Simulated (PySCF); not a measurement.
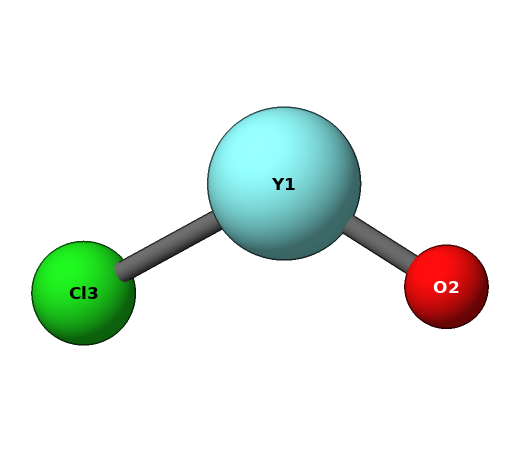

The questions are on Mulliken charges. Charge 0, singlet. The geometry was computed by an optimisation with PBE0/def2-TZVP with core potentials. Properties computed with RKS-based PBE0, Y def2-TZVP with ECP28, O def2-TZVP, Cl def2-TZVP; scalar-relativistic core potentials; density fitting (PySCF 2.14.0).

List the Mulliken charges.

```tsv
atom	value (e)
Y1	1.15
O2	−0.64
Cl3	−0.50
```

Mulliken values depend strongly on the basis set and can even reverse the polarity of a bond. The search tried a few shapes and spins; others may lie lower.

Timing: the PySCF run behind this (3 atoms in its input) took 34 s of wall time on 4 threads (processor not recorded).
